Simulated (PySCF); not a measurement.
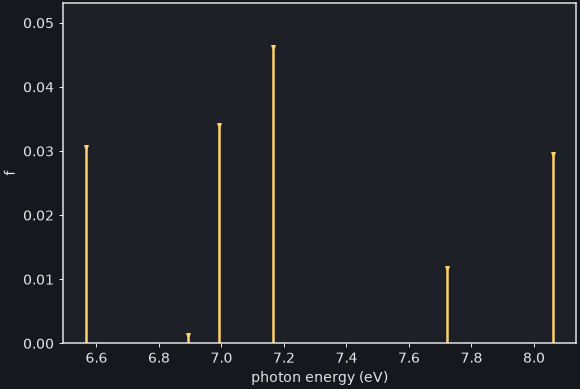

Computed absorption of C₆H₁₃N, SMILES CC[C@H](C)N1CC1. Vertical TDDFT excitations, PBE0/def2-SVPD in PySCF 2.14.0, at a GFN2-xTB geometry (no frequency check), gas phase. Only the first 6 singlet excitations are included.

**Where is the lowest singlet, and is it bright?**

S1 lies at 6.57 eV (189 nm) with f = 0.031, mainly HOMO → LUMO (88 %); it is weak.

**Which of the computed transitions is the brightest, and what character does the calculation give it?**

S4 at 7.17 eV (173 nm), f = 0.046, mainly HOMO → LUMO+3 (95 %).

Caveats: states above the negative HOMO energy depend on the basis; the tight-binding geometry is rougher than a DFT one and adds to the error; one conformer of a flexible molecule; core orbitals are frozen in the response.

The TDDFT PBE0/def2-SVPD run behind this (20 atoms in its input) took 43 s (wall time) on one thread of Arm Neoverse V1, with a peak memory of 0.99 GiB. The host was shared with other jobs.
